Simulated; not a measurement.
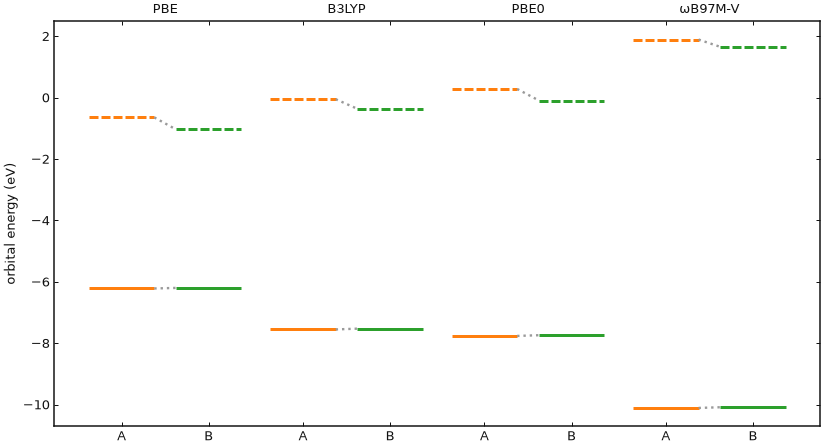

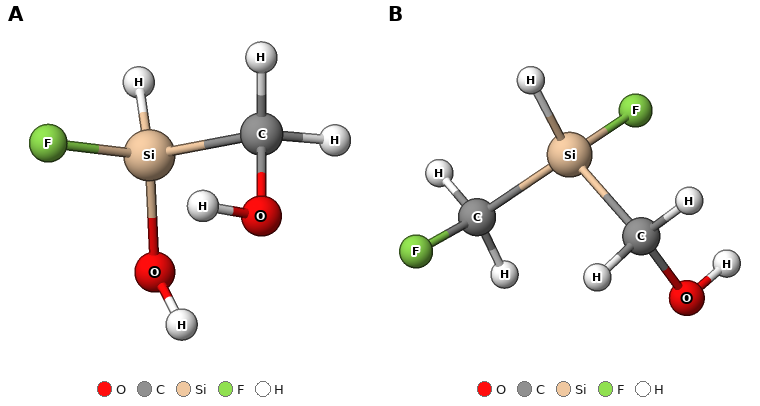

One change: A, CH₅FO₂Si (SMILES OC[Si@@H](O)F), becomes B, C₂H₆F₂OSi (SMILES OC[Si@@H](F)CF). OH on Si is replaced by CH₂F (bound through C). HOMO (solid) and LUMO (dashed) computed in def2-TZVPP at PBE0-D4/def2-TZVP geometries, both minima by their frequencies, gas phase. Empty levels above zero depend strongly on the basis.

Q: What does the change do to HOMO and LUMO?

A: PBE: the HOMO rises by 0.02 eV, the LUMO falls by 0.39 eV, and the separation goes from 5.57 to 5.16 eV. B3LYP: the HOMO rises by 0.03 eV, the LUMO falls by 0.31 eV, and the separation goes from 7.50 to 7.16 eV. PBE0: the HOMO rises by 0.02 eV, the LUMO falls by 0.38 eV, and the separation goes from 8.05 to 7.65 eV. ωB97M-V: the HOMO rises by 0.02 eV, the LUMO falls by 0.24 eV, and the separation goes from 12.00 to 11.74 eV.

Q: Do the functionals agree on the effect?

A: They agree on the direction for both levels; the HOMO shift lies between 0.02 and 0.03 eV and the LUMO shift between −0.39 and −0.24 eV, while the separations themselves differ by up to 6.6 eV between functionals.

Known limits of this run: one conformer of each flexible molecule.
